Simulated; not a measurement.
**ClGe$_{3}$H$_{7}$O: density, localisation and related maps**

```yaml
atoms:
  - { symbol: Ge, position_ang: [0.0456, 0.0650, -0.1830] }
  - { symbol: O, position_ang: [-0.0887, -0.3592, 1.5676] }
  - { symbol: H, position_ang: [-1.0248, -0.4270, 1.8373] }
  - { symbol: Ge, position_ang: [2.4412, -0.0505, -0.6596] }
  - { symbol: H, position_ang: [2.9615, -1.4597, -0.2875] }
  - { symbol: H, position_ang: [2.6567, 0.2062, -2.1726] }
  - { symbol: H, position_ang: [3.1997, 1.0289, 0.1554] }
  - { symbol: Ge, position_ang: [-1.2710, 2.0704, -0.7156] }
  - { symbol: H, position_ang: [-2.7349, 1.8463, -0.2497] }
  - { symbol: H, position_ang: [-0.6922, 3.3121, 0.0155] }
  - { symbol: H, position_ang: [-1.2546, 2.3217, -2.2455] }
  - { symbol: Cl, position_ang: [-0.9304, -1.5460, -1.3523] }
```

Method: RKS PBE/def2-SVP.

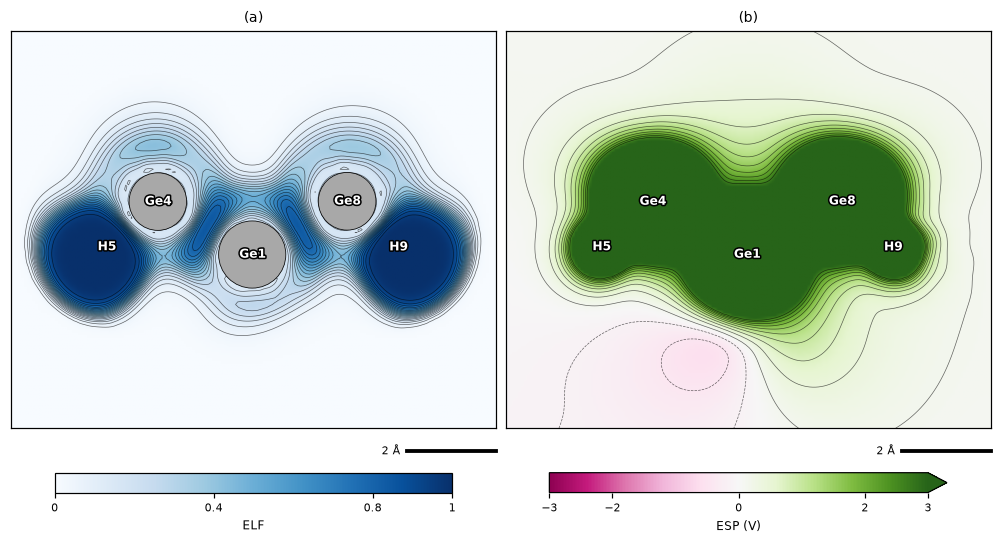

Figure 1. (a) ELF; (b) electrostatic potential on the plane of atoms Ge1, Ge8 and H9. Grey discs cover the atomic cores in the ELF map.

Interpret the plot.

Answer.
- The section cuts through Ge and H sites.
- Ge–Ge (2.45 Å): the ELF peaks at about 0.85 between the atoms: a covalent bond.
- Ge–H (1.55 Å): the ELF climbs to about 1 towards the hydrogen.
- In this plane, outside the dense part of the molecule, the potential is most negative (−0.6 V) near O2, which lies off the plane.

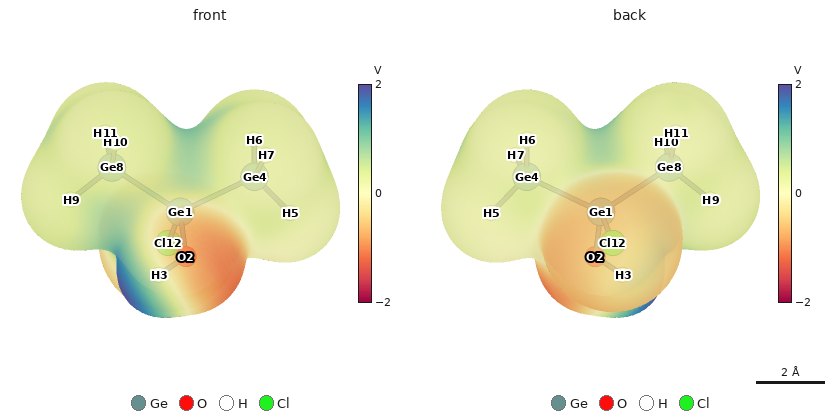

Figure 2. The molecular electrostatic potential painted on the density surface at 0.001 e/bohr³, seen from the front and from behind; the colour scale runs from red (negative) to blue (positive).

Which sites attract a positive test charge, and which a negative one?

Answer. A positive charge is drawn to the negative regions and a negative charge to the positive ones. The most negative region (about −1.1 V) lies over O2, the most positive (about +1.9 V) over H3. O2 is a likely acceptor of a hydrogen bond.

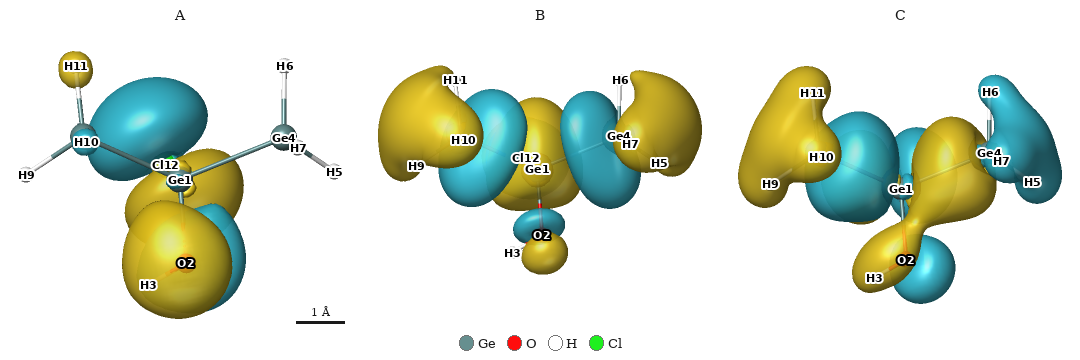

Figure 3. Three frontier orbitals at ±0.06 Å⁻³ᐟ² (yellow and cyan are the two phases), in no order.

Which picture is the HOMO−1, the HOMO and the LUMO?

Answer. A is the HOMO−1 (−7.06 eV). Its weight (Hirshfeld) is mainly on Cl12 (about 50 %) and O2 (about 40 %); largely a combination of lone pairs on Cl12 and O2. C is the HOMO (−6.36 eV). By Hirshfeld shares it lies mainly on Cl12 (about 25 %), Ge8 (about 20 %), Ge1 (about 15 %), O2 (about 15 %) and Ge4 (about 15 %). B is the LUMO (−1.48 eV). By Hirshfeld shares it lies mainly on Ge1 (about 25 %), Ge8 (about 20 %), Ge4 (about 20 %) and Cl12 (about 15 %).

What is the HOMO–LUMO gap?

Answer. 4.88 eV between the orbital energies.

The PBE/def2-SVP relaxation behind this (12 atoms in its input) took 40 s on 4 threads of Arm Neoverse V2, with a peak memory of 0.28 GiB. Command: `dft run input.yaml --threads 4 --pin off --max-ram 5120MiB --backend cpu --events-out ev --progress --plain --runs-dir out`. The host was shared, so the time is rough. The program was a development build.
